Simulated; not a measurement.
# The F-AlN-H chair monolayer between two gates

Aim: charge, voltage and capacitance of the F-AlN-H chair monolayer in a field-effect set-up.

Main program and level: unnamed code; plane-wave DFT, PBE-D3(BJ), built-in PAW.

## 1. Starting point

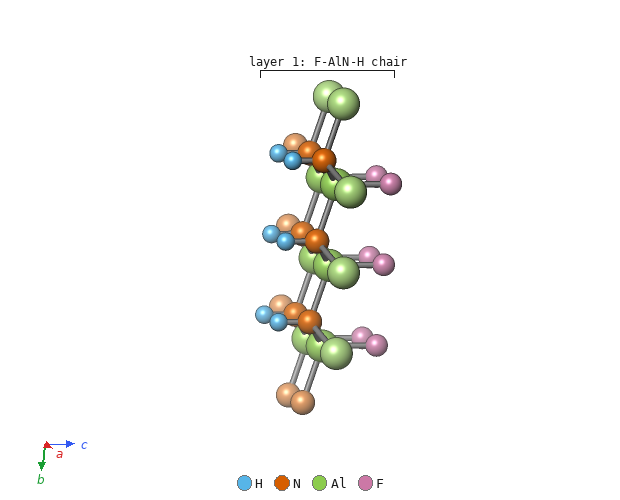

Start, viewed from the side, with the c axis across the page; hydrogen blue, nitrogen orange, aluminium green, fluorine pink. 2×3×1 cells are drawn. Some periodic images of atoms are drawn too.

The cell holds 4 atoms: 1 H, 1 N, 1 Al and 1 F. Its edges and angles: a = 3.168 Å, b = 3.168 Å, c = 37.840 Å, α = 90.0°, β = 90.0°, γ = 120.0°. Vacuum lies along c.

## 2. Relaxation

The starting cell is a guess, so the in-plane lattice and the atoms are relaxed first, with the slab cut off from its images along the normal.

Input file input.yaml:

```yaml
crystal:
  lattice:
    - [3.168, 0.0, 0.0]
    - [-1.584, 2.7435684792, 0.0]
    - [0.0, 0.0, 37.8400000001]
  atoms:
    - { symbol: H, position: [0.6666666667, 0.3333333333, 0.4545454545] }
    - { symbol: "N", position: [0.6666666667, 0.3333333333, 0.4815010571] }
    - { symbol: Al, position: [0.3333333333, 0.6666666667, 0.4984143763] }
    - { symbol: F, position: [0.3333333333, 0.6666666667, 0.5454545455] }
  periodic: [true, true, false]
kpoints:
  mp_grid: { grid: [12, 12, 1] }
hamiltonian:
  xc: pbe
  dispersion: d3bj
scf:
  occupations: { method: fermi_dirac, width: 0.05 }
  convergence: { dr2_threshold: 1.0e-09 }
relax:
  f_tol: 0.004
  max_steps: 90
  cell: {}
output:
  write_potential: true
  write_density: true
  volumetric_format: npy
```

On the command line:

```
$ dft run input.yaml --threads 4 --pin off --max-ram 6144MiB --backend cpu --events-out ev --progress --plain --runs-dir out
```

Numbers of over 12 decimals in the logs are rounded to 6 here.

What it wrote:

```text
Warning: relax.cell: scf.convergence.dr2_threshold = 1e-9 eV is looser than the 2.21442743652e-10 eV advised for a relaxation that steers and ends on the stress (1e-10 eV for each atom of the cell: 4, times the square of relax.cell.stress_2d_tol = 0.05 N/m over 13.4 Å (the atoms' height at the walk's start and 5 Å past either face), 3.720e-2 GPa, over a crystal's default 0.05). What an SCF threshold leaves in a stress goes as its square root, and in the free energy as the threshold itself, and one threshold admits the most on a small cell: [figures from the program's tests cut] Set scf.convergence.dr2_threshold to 2.21442743652e-10 eV or tighter. [rest of the remark cut]
Engine: dft, aarch64-unknown-linux-gnu
Pseudopotentials: kind: paw
Pseudopotential: H, paw, valence charge 1, recommended cutoff 420 eV (normal), H.paw
Pseudopotential: N, paw, valence charge 5, recommended cutoff 420 eV (normal), N.paw
Pseudopotential: Al, paw, valence charge 3, recommended cutoff 420 eV (normal), Al.paw
Pseudopotential: F, paw, valence charge 7, recommended cutoff 420 eV (normal), F.paw
Functional definition: PBE
  parameter kappa = 0.804
  parameter beta = 0.066725
  exchange = pbe_x(kappa = kappa, mu = beta*pi^2/3)
  correlation = pbe_c(beta = beta)
Crystal: 4 atoms, lattice volume = 328.891 Å³
Basis set: ecut = 420 eV, 6367 PW (Γ), exchange–correlation on 48×48×512 points (8 copies of the dense FFT grid, shifted against one another)
Bands: 12, of which v1, the nominal top of the filled ones, is band 8 counted from 1 (7 counted from 0)
Symmetry: 6 space group operations
Space group: P3m1 (ITA 156), of the structure as read, at distance tolerance 6.9e-5 Å
k-points: 19 of 144 (time reversal used)
Non-local potential: H, projectors of the file, l = 0: 2, l = 1: 1
Non-local potential: N, projectors of the file, l = 0: 2, l = 1: 2, l = 2: 1
Non-local potential: Al, projectors of the file, l = 0: 2, l = 1: 2, l = 2: 1
Non-local potential: F, projectors of the file, l = 0: 2, l = 1: 2, l = 2: 1
PAW form: soft (Blöchl's): semilocal exchange-correlation on the pseudo side does not see the compensation charge
PAW one-centre angular grid: H, 110 points (default); XC on 64 Gauss nodes
PAW one-centre angular grid: N, 110 points (default); XC on 64 Gauss nodes
PAW one-centre angular grid: Al, 110 points (default); XC on 64 Gauss nodes
PAW one-centre angular grid: F, 110 points (default); XC on 64 Gauss nodes
Initial density: superposition of atomic densities (neutral atoms: chi_scale 0, normalization atom), corrected by the library's trained network
Initial wavefunctions: pseudopotential atomic-orbital guess
Functional: x = pbe(κ = 0.804, μ = 0.219515), c = pbe(β = 0.066725)
SCF iter   1: F=—  HF=-1749.228658 eV  |F-HF|=—  |Δ(HF+E_count)|=         —  Δρ=1.42e-3  dr2=1.88e-2  ethr=1.77e-3  ⟨swp⟩=11.0  Hψ=2255  notcnv=0
preconditioner: auto → Resta (q_TF=auto, 1.648 Å⁻¹)  ε∞=1.6  [insulator: Δε(μ)=2.082 eV  Ē_g=10.278 eV  σ=0.050 eV  W_gap=1.00  n_scr=18 (ndim 8)  ℏωp=7.7 eV  f_vac=0.826  D(μ)=0.00/eV (n_scr^D=0)  ε∞_Penn≈1.6  vacuum switching on, ρ_ref=7.7e-3 e/Å³]
SCF iter   2: F=—  HF=-1749.229404 eV  |F-HF|=—  |Δ(HF+E_count)|=   7.46e-4  Δρ=1.52e-3  dr2=6.44e-3  ethr=1.18e-4  ⟨swp⟩=3.6  Hψ=657  notcnv=0
SCF iter   3: F=—  HF=-1749.229135 eV  |F-HF|=—  |Δ(HF+E_count)|=   2.69e-4  Δρ=5.70e-4  dr2=1.46e-3  ethr=4.02e-5  ⟨swp⟩=2.7  Hψ=441  notcnv=0
SCF iter   4: F=—  HF=-1749.229375 eV  |F-HF|=—  |Δ(HF+E_count)|=   2.40e-4  Δρ=1.75e-4  dr2=2.89e-4  ethr=9.12e-6  ⟨swp⟩=2.7  Hψ=385  notcnv=0
SCF iter   5: F=—  HF=-1749.229527 eV  |F-HF|=—  |Δ(HF+E_count)|=   1.52e-4  Δρ=4.89e-5  dr2=1.45e-5  ethr=1.80e-6  ⟨swp⟩=2.7  Hψ=444  notcnv=0
SCF iter   6: F=—  HF=-1749.229640 eV  |F-HF|=—  |Δ(HF+E_count)|=   1.13e-4  Δρ=1.27e-5  dr2=6.21e-7  ethr=9.05e-8  ⟨swp⟩=3.5  Hψ=555  notcnv=0
SCF iter   7: F=—  HF=-1749.229646 eV  |F-HF|=—  |Δ(HF+E_count)|=   6.04e-6  Δρ=6.00e-6  dr2=9.83e-8  ethr=3.88e-9  ⟨swp⟩=3.0  Hψ=413  notcnv=0
SCF iter   8: F=—  HF=-1749.229646 eV  |F-HF|=—  |Δ(HF+E_count)|=   2.00e-8  Δρ=1.64e-6  dr2=6.59e-9  ethr=6.14e-10  ⟨swp⟩=2.6  Hψ=367  notcnv=0
SCF iter   9: F=-1749.229646 eV  HF=-1749.229646 eV  |F-HF|=4.13e-10  |Δ(HF+E_count)|=   2.87e-8  Δρ=3.35e-7  dr2=2.28e-10  ethr=6.25e-12  ⟨swp⟩=10.9  Hψ=1679  notcnv=0
SCF 1 converged in 9 iterations: F = -1749.229646 eV  dr2 = 2.28e-10
  greatest PAW one-centre occupation: 0.932 electrons in one spin orbital (limit 2), on the F atom at site 3 (counted from 0), in its partial waves of l = 0
relax step   1: F+E_penalty+E_count = -1749.22964625 eV  Δ(F+E_penalty+E_count) = +0.000e0 eV  max|allowed force component| = 3.590e0 eV/Å  Δτ_max = 0.0000 Å  P = -0.322 N/m  Ω = 328.891 Å³  fix = [c, alpha, beta]  reactions: c -0.000 N/m  (9 SCF iters, accepted)
Crystal: 4 atoms, lattice volume = 326.636 Å³
Basis set: ecut = 420 eV, 6283 PW (Γ), exchange–correlation on 48×48×512 points (8 copies of the dense FFT grid, shifted against one another)
Initial density: handed on by an earlier stage of this run
Initial wavefunctions: those handed on with the density
iter 1 solved again at ethr=1.61e-4 eV; its pass at ethr=3.10e-3 eV (dr2=2.57e-2 eV) is discarded
SCF iter   1: F=—  HF=-1749.441192 eV  |F-HF|=—  |Δ(HF+E_count)|=         —  Δρ=2.87e-3  dr2=2.69e-2  ethr=1.61e-4  ⟨swp⟩=2.0  Hψ=1963  notcnv=0
preconditioner: auto → Resta (q_TF=auto, 1.650 Å⁻¹)  ε∞=1.5  [insulator: Δε(μ)=2.144 eV  Ē_g=12.003 eV  σ=0.050 eV  W_gap=1.00  n_scr=18 (ndim 8)  ℏωp=8.2 eV  f_vac=0.837  D(μ)=0.00/eV (n_scr^D=0)  ε∞_Penn≈1.5  vacuum switching on, ρ_ref=1.0e-2 e/Å³]
SCF iter   2: F=—  HF=-1749.430995 eV  |F-HF|=—  |Δ(HF+E_count)|=   1.02e-2  Δρ=1.23e-3  dr2=2.46e-3  ethr=1.61e-4  ⟨swp⟩=2.6  Hψ=420  notcnv=0
SCF iter   3: F=—  HF=-1749.430686 eV  |F-HF|=—  |Δ(HF+E_count)|=   3.09e-4  Δρ=5.11e-4  dr2=6.23e-4  ethr=1.54e-5  ⟨swp⟩=2.6  Hψ=558  notcnv=0
SCF iter   4: F=—  HF=-1749.430595 eV  |F-HF|=—  |Δ(HF+E_count)|=   9.11e-5  Δρ=2.08e-4  dr2=9.51e-5  ethr=3.90e-6  ⟨swp⟩=2.4  Hψ=400  notcnv=0
SCF iter   5: F=—  HF=-1749.430830 eV  |F-HF|=—  |Δ(HF+E_count)|=   2.35e-4  Δρ=5.73e-5  dr2=6.18e-6  ethr=5.94e-7  ⟨swp⟩=3.1  Hψ=393  notcnv=0
SCF iter   6: F=—  HF=-1749.430836 eV  |F-HF|=—  |Δ(HF+E_count)|=   6.08e-6  Δρ=1.02e-5  dr2=2.18e-7  ethr=3.86e-8  ⟨swp⟩=2.6  Hψ=421  notcnv=0
SCF iter   7: F=—  HF=-1749.430836 eV  |F-HF|=—  |Δ(HF+E_count)|=   4.86e-7  Δρ=4.04e-6  dr2=5.28e-8  ethr=1.36e-9  ⟨swp⟩=2.8  Hψ=439  notcnv=0
[...]
SCF iter   9: F=-1749.489240 eV  HF=-1749.489240 eV  |F-HF|=3.05e-11  |Δ(HF+E_count)|=   1.49e-9  Δρ=3.16e-7  dr2=2.49e-10  ethr=6.25e-12  ⟨swp⟩=10.3  Hψ=1612  notcnv=0
SCF 3 converged in 9 iterations: F = -1749.489240 eV  dr2 = 2.49e-10
  greatest PAW one-centre occupation: 0.933 electrons in one spin orbital (limit 2), on the F atom at site 3 (counted from 0), in its partial waves of l = 0
relax step   3: F+E_penalty+E_count = -1749.48923979 eV  Δ(F+E_penalty+E_count) = -5.840e-2 eV  max|allowed force component| = 1.361e0 eV/Å  Δτ_max = 0.0858 Å  P = -0.099 N/m  Ω = 325.823 Å³  energy of the carried Pulay correction = +1.595e-3 eV  fix = [c, alpha, beta]  reactions: c -0.000 N/m  (9 SCF iters, accepted)
[...]
relax step   4: F+E_penalty+E_count = -1749.51418942 eV  Δ(F+E_penalty+E_count) = -2.495e-2 eV  max|allowed force component| = 7.138e-2 eV/Å  Δτ_max = 0.0300 Å  P = -0.001 N/m  Ω = 325.423 Å³  energy of the carried Pulay correction = +1.805e-3 eV  fix = [c, alpha, beta]  reactions: c -0.000 N/m  (8 SCF iters, accepted)
[...]
relax step   5: F+E_penalty+E_count = -1749.51411363 eV  Δ(F+E_penalty+E_count) = +7.579e-5 eV  max|allowed force component| = 1.202e-1 eV/Å  Δτ_max = 0.0019 Å  P = -0.049 N/m  Ω = 325.404 Å³  energy of the carried Pulay correction = +1.814e-3 eV  fix = [c, alpha, beta]  (7 SCF iters, rejected (line search))
[...]
relax step   6: F+E_penalty+E_count = -1749.51425291 eV  Δ(F+E_penalty+E_count) = -6.348e-5 eV  max|allowed force component| = 6.182e-3 eV/Å  Δτ_max = 0.0009 Å  P = -0.013 N/m  Ω = 325.408 Å³  energy of the carried Pulay correction = +1.812e-3 eV  fix = [c, alpha, beta]  reactions: c -0.000 N/m  (6 SCF iters, accepted)
[...]
relax step   7: F+E_penalty+E_count = -1749.51427650 eV  Δ(F+E_penalty+E_count) = -2.359e-5 eV  max|allowed force component| = 1.887e-4 eV/Å  Δτ_max = 0.0001 Å  P = -0.005 N/m  Ω = 325.366 Å³  energy of the carried Pulay correction = +1.834e-3 eV  fix = [c, alpha, beta]  reactions: c -0.000 N/m  (5 SCF iters, accepted)
[...]
relax step   8: F+E_penalty+E_count = -1749.51261551 eV  Δ(F+E_penalty+E_count) = +1.661e-3 eV  max|allowed force component| = 6.578e-4 eV/Å  Δτ_max = 0.0000 Å  P = -0.058 N/m  Ω = 325.366 Å³  fix = [c, alpha, beta]  reactions: c -0.000 N/m  stress off target by 5.79e-2 N/m on what of the cell is left free  SCF on the basis re-selected at this cell (its energy is not comparable with the rows above)  (6 SCF iters)
[...]
relax step   9: F+E_penalty+E_count = -1749.51276404 eV  Δ(F+E_penalty+E_count) = -1.485e-4 eV  max|allowed force component| = 3.035e-3 eV/Å  Δτ_max = 0.0002 Å  P = -0.008 N/m  Ω = 325.100 Å³  energy of the carried Pulay correction = +1.343e-4 eV  fix = [c, alpha, beta]  reactions: c -0.000 N/m  (6 SCF iters, accepted)
iter 1 solved again at ethr=1.85e-7 eV; its pass at ethr=3.10e-3 eV (dr2=2.96e-5 eV) is discarded
SCF iter   1: F=—  HF=-1749.512365 eV  |F-HF|=—  |Δ(HF+E_count)|=         —  Δρ=8.71e-6  dr2=1.04e-7  ethr=1.85e-7  ⟨swp⟩=5.6  Hψ=3176  notcnv=0
preconditioner: auto → Resta (q_TF=auto, 1.652 Å⁻¹)  ε∞=1.4  [insulator: Δε(μ)=3.053 eV  Ē_g=12.523 eV  σ=0.050 eV  W_gap=1.00  n_scr=18 (ndim 8)  ℏωp=8.2 eV  f_vac=0.839  D(μ)=0.00/eV (n_scr^D=0)  ε∞_Penn≈1.4  vacuum switching on, ρ_ref=1.1e-2 e/Å³]
SCF iter   2: F=—  HF=-1749.512660 eV  |F-HF|=—  |Δ(HF+E_count)|=   2.95e-4  Δρ=7.56e-6  dr2=1.34e-7  ethr=6.51e-10  ⟨swp⟩=4.3  Hψ=586  notcnv=0
SCF iter   3: F=—  HF=-1749.512660 eV  |F-HF|=—  |Δ(HF+E_count)|=   2.89e-8  Δρ=3.02e-6  dr2=1.51e-8  ethr=6.51e-10  ⟨swp⟩=2.0  Hψ=302  notcnv=0
SCF iter   4: F=—  HF=-1749.512660 eV  |F-HF|=—  |Δ(HF+E_count)|=  8.24e-10  Δρ=2.10e-6  dr2=7.00e-9  ethr=9.44e-11  ⟨swp⟩=2.3  Hψ=315  notcnv=0
SCF iter   5: F=-1749.512660 eV  HF=-1749.512660 eV  |F-HF|=7.87e-11  |Δ(HF+E_count)|=  2.19e-10  Δρ=5.52e-7  dr2=4.30e-10  ethr=6.25e-12  ⟨swp⟩=13.2  Hψ=2228  notcnv=0
SCF 10 converged in 5 iterations: F = -1749.512660 eV  dr2 = 4.30e-10
relax step  10: F+E_penalty+E_count = -1749.51266005 eV  Δ(F+E_penalty+E_count) = +1.040e-4 eV  max|allowed force component| = 2.997e-3 eV/Å  Δτ_max = 0.0000 Å  P = -0.010 N/m  Ω = 325.100 Å³  fix = [c, alpha, beta]  reactions: c -0.000 N/m  stress off target by 9.82e-3 N/m on what of the cell is left free  SCF on the basis re-selected at this cell (its energy is not comparable with the rows above)  (5 SCF iters)
basis re-selected at this cell: Δ(F+E_penalty+E_count) = +1.040e-4 eV, ΔP = -0.002 N/m vs the last step (what re-selecting the basis moved, of the pressure what is left beyond the Pulay correction that the steps carried, after the strain that the cell walked since its last selection, with what the two solves' SCF thresholds leave and, on support functions, any second-order correction that the steps lacked; it is no m [...]
WARN: The output density's exchange-correlation potential varies sharply where the density is thin. Do not read a vacuum level from v_tot or v_xc, or from such a field of the output density. On a cell that repeats whose density bears no net charge and no dipole along the vacuum's axis use v_es (v_loc + v_h of the components); under efield.dipole_correction with no amplitude use v_es + v_field, which holds any externa [...]
SCF converged after 5 iterations
Free energy (F): -1749.512660 eV
Harris-Foulkes:  -1749.512660 eV  (|F-HF|=7.87e-11)
Internal energy: -1749.512660 eV  (E = F + TS)
E sigma→0 (E₀):  -1749.512660 eV
Fermi energy:    -6.145048 eV
--- Per-component energies (eV) ---
  E_band       = -216.403823
  E_kinetic    = 378.386721
  E_local      = -22671.310019  (includes V_loc(G=0)·N_el)
  E_nonlocal   = 130.341565
  E_hartree    = 11128.201574
  E_xc         = -189.422990
  E_vxc        = -220.123837  (∫ρ·V_xc dr)
  E_paw        = -796.295249  (= ΣΔE_a)
  E_vpaw       = -90.102202  (= ΣTr[D̂ρ^β])
  E_aug_tail   = 0.000870  (compensation charges beyond the density's cutoff)
  E_ewald      = 10270.902457
  E_disp       = -0.317589  (pairwise vdW)
  E_smearing   = -0.000000  (= −TS)
  E_closure    = -0.000000  (closes the sum)
  Σ components = -1749.512660   (vs F -1749.512660, Δ=0.00e0)
--- Forces (eV/Å), atoms counted from 1 ---
  atom   1  H     -0.00000000     0.00000000     0.00127647
  atom   2  N      0.00000000     0.00000000    -0.00066677
  atom   3  Al     0.00000000    -0.00000000    -0.00293455
  atom   4  F      0.00000000     0.00000000     0.00257577
  max |Σ_I F_I| component: 2.51e-4 eV/Å
--- 2D stress c σ (N/m, compression-positive) ---
       -0.009824      -0.000000      -0.000000
       -0.000000      -0.009824      -0.000000
       -0.000000      -0.000000      -0.000000
  P = ½ c Tr σ = -0.0098 N/m
--- Band table (eV; the first three rows and the last of 19) ---
  k-point 0: bands = [... 4 lower, -8.2036, -8.2036, -7.7391, -7.7391, -4.6866 (-4.6866°), -3.5294, -3.0091, -2.2756]
  k-point 1: bands = [... 4 lower, -8.5115, -8.2752, -7.8570, -7.7454, -4.5110 (-4.5110°), -3.3844, -2.8510, -2.0896]
  k-point 2: bands = [... 4 lower, -9.0837, -8.4546, -8.1003, -7.7714, -4.0681 (-4.0681°), -2.9587, -2.4096, -1.6075]
  k-point 18: bands = [... 4 lower, -11.0895, -9.1739, -8.5520, -8.4764, 0.5615, 0.5814, 0.6370, 1.6612]
  ° read free of the cell's end (the report's vacuum.weakly_bound_levels)
--- Relaxed structure (8 steps of the walk, 7 accepted, 2 SCFs on fresh bases) ---
  F+E_penalty+E_count = -1749.51266005 eV   max|allowed force component| = 2.997e-3 eV/Å   (the final SCF, on the basis selected at the relaxed cell)
  cell:  # Å, volume = 325.1000 Å³
    - [3.149688, 0.0, 0]
    - [-1.574844, 2.727710, 0]
    - [0, 0, 37.8400000001]
  atoms:
    - { symbol: H, position: [0.666667, 0.333333, 0.455096] }
    - { symbol: N, position: [0.666667, 0.333333, 0.482234] }
    - { symbol: Al, position: [0.333333, 0.666667, 0.499714] }
    - { symbol: F, position: [0.333333, 0.666667, 0.542871] }
```

The job ended after 24 s (4 threads of Arm Neoverse V2, shared host; peak memory 0.64 GiB).

The steps of the relaxation:

| step | energy less that of the first step (eV) | largest force component (eV/Å) | volume (Å³) |
| --- | --- | --- | --- |
| 1 | 0.0000 | 3.5903 | 328.89 |
| 2 | -0.2012 | 2.0500 | 326.64 |
| 3 | -0.2596 | 1.3612 | 325.82 |
| 4 | -0.2845 | 0.0714 | 325.42 |
| 5 | -0.2845 | 0.1202 | 325.40 |
| 6 | -0.2846 | 0.0062 | 325.41 |
| 7 | -0.2846 | 0.0002 | 325.37 |
| 8* | -0.2830 | 0.0007 | 325.37 |
| 9 | -0.2831 | 0.0030 | 325.10 |
| 10* | -0.2830 | 0.0030 | 325.10 |

Relaxation steps marked * repeat the geometry before them on a plane-wave basis chosen anew for their cell, so energy and pressure can jump there. Relaxation step 5 was tried and not accepted.

Forces are held to the 6 operations that the run works with; a distortion that breaks them can't arise in this run.

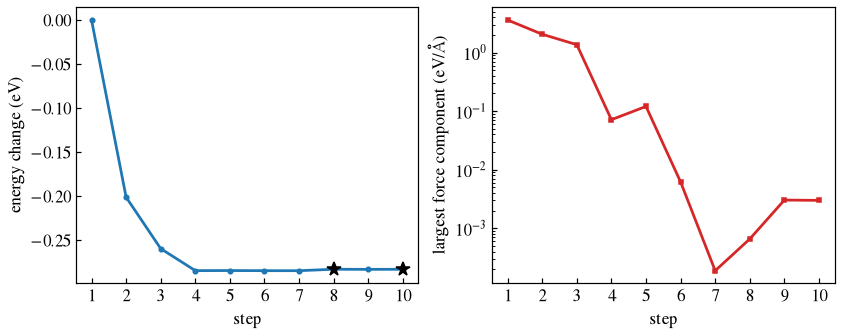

Energy and largest force along the relaxation. Stars mark steps on a basis chosen anew.

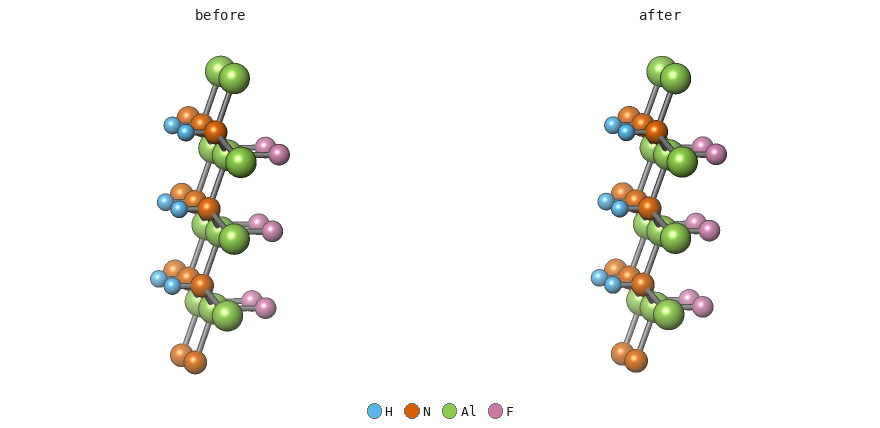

Before and after, at one scale.

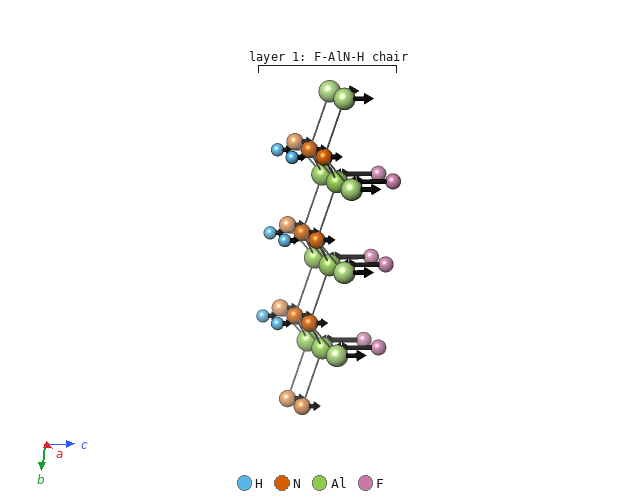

Displacements in the relaxation, exaggerated, measured against the changing cell; the longest in the cell stands for 0.10 Å. 2×3×1 cells are drawn. Some periodic images of atoms are drawn too.

| cell as run | before | after | change |
| --- | --- | --- | --- |
| a (Å) | 3.168 | 3.150 | -0.6 % |
| b (Å) | 3.168 | 3.150 | -0.6 % |

The atoms that moved most (Å, along periodic axes as changes of fractional coordinates times the final cell, across vacuum about the mean position):

| atom | dx | dy | dz | length |
| --- | --- | --- | --- | --- |
| F4 | 0.000 | 0.000 | -0.098 | 0.098 |
| Al3 | 0.000 | 0.000 | 0.049 | 0.049 |
| N2 | 0.000 | 0.000 | 0.028 | 0.028 |
| H1 | 0.000 | 0.000 | 0.021 | 0.021 |

Final coordinates:

```cif
data_structure
_symmetry_space_group_name_H-M 'P 1'
_symmetry_Int_Tables_number 1
_cell_length_a 3.1497
_cell_length_b 3.1497
_cell_length_c 37.8400
_cell_angle_alpha 90.000
_cell_angle_beta 90.000
_cell_angle_gamma 120.000
_cell_volume 325.10
loop_
_atom_site_label
_atom_site_type_symbol
_atom_site_fract_x
_atom_site_fract_y
_atom_site_fract_z
_atom_site_occupancy
H1 H 0.66667 0.33333 0.45510 1
N2 N 0.66667 0.33333 0.48223 1
Al3 Al 0.33333 0.66667 0.49971 1
F4 F 0.33333 0.66667 0.54287 1
```

This step gave:

```yaml
gap_on_the_k_mesh: 3.053 eV
```

The lattice constant a goes from 3.168 to 3.150 Å.

(Part 1 of 4 ends here.)

[Logs are printed without paths, hosts, clocks, repeated set-up lines and the standing remarks that a program may print on its own settings, such as how far it seeks lower states.]

[Hosts, paths, dates, database ids (printed as entryN), source tags and the programs' standing remarks are cut or masked in the printed files.]

[Maps of the electrostatic potential energy from the program leave out the sawtooth potential of an applied field or a dipole correction, so their vacuum need not be flat; planar profiles and work functions include it.]
